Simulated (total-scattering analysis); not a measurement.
# G(r) of disordered BeF₂

Disordered BeF₂ at 1100 K, in a periodic box of 72 atoms; ab initio molecular dynamics, DFT, PBE, plane waves, PAW, Langevin thermostat, no spin, fixed volume, run in the unnamed code. The density is 1.87 g/cm³. All curves are averages over 1.2 ps. Such a short run of a small cell gives bond lengths well, but not slow rearrangements or the number of rare bonds. How it was made: a classical melt of SiO2 with the elements renamed and the cell rescaled, rescaled to the set density and run at 1430 K first.

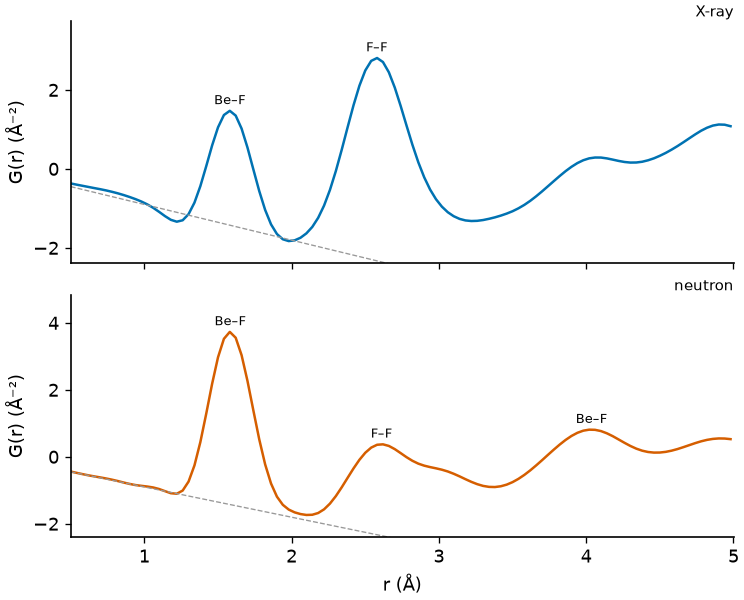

In the X-ray curve the peak at 1.58 Å comes mainly from Be–F pairs and that at 2.58 Å from F–F pairs. In the neutron curve the peak at 1.58 Å comes mainly from Be–F pairs, that at 2.61 Å from F–F pairs and that at 4.03 Å from Be–F pairs. X-rays bring out F–F (67 % of their weight at Q = 0, 35 % for neutrons), neutrons Be–F (48 % against 30 %). The dashed line is −4πρ₀r, with 0.0719 atoms per Å³; G(r) runs along it at small r, where there are no pairs. The curves include the broadening of a measurement up to Q = 20 Å⁻¹ with a Lorch window.

Unless a measurement is named, the values are calculated.

Measured cost: 66 min on 4 threads of Arm Neoverse V2, shared host (unnamed code, dynamics of 1035 steps, PBE, BeF2, 72 atoms, k-mesh 1×1×1, cutoff 420 eV).
